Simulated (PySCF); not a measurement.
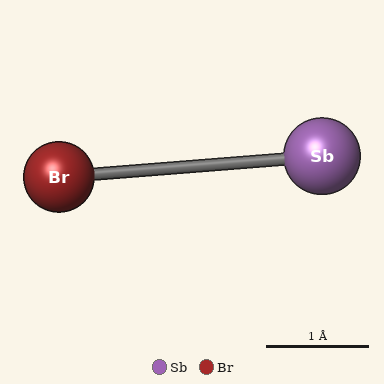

A diatomic species, drawn at its r2SCAN0/3-21G (UKS) bond length. The species is neutral and a spin triplet. Singly occupied orbitals: π↑↑. Program: PySCF 2.14.0; non-relativistic.

Give the equilibrium distance, the harmonic wavenumber and the dissociation energy to ground-configuration atoms with HF/3-21G (UHF); PBE/3-21G (UKS); PBE0/3-21G (UKS); SCS-MP2/3-21G (UHF); r2SCAN/3-21G (UKS); r2SCAN0/3-21G (UKS); r2SCANh/3-21G (UKS).

The species is SbBr.

```
              level  r_e (Å)  ω_e (cm⁻¹)  D_e (eV)
     HF/3-21G (UHF)    2.640         227      0.89
    PBE/3-21G (UKS)    2.629         232      2.64
   PBE0/3-21G (UKS)    2.609         239      2.36
SCS-MP2/3-21G (UHF)    2.652         238      1.55
 r2SCAN/3-21G (UKS)    2.617         237      2.44
r2SCAN0/3-21G (UKS)    2.603         242      2.23
r2SCANh/3-21G (UKS)    2.611         239      2.35
```
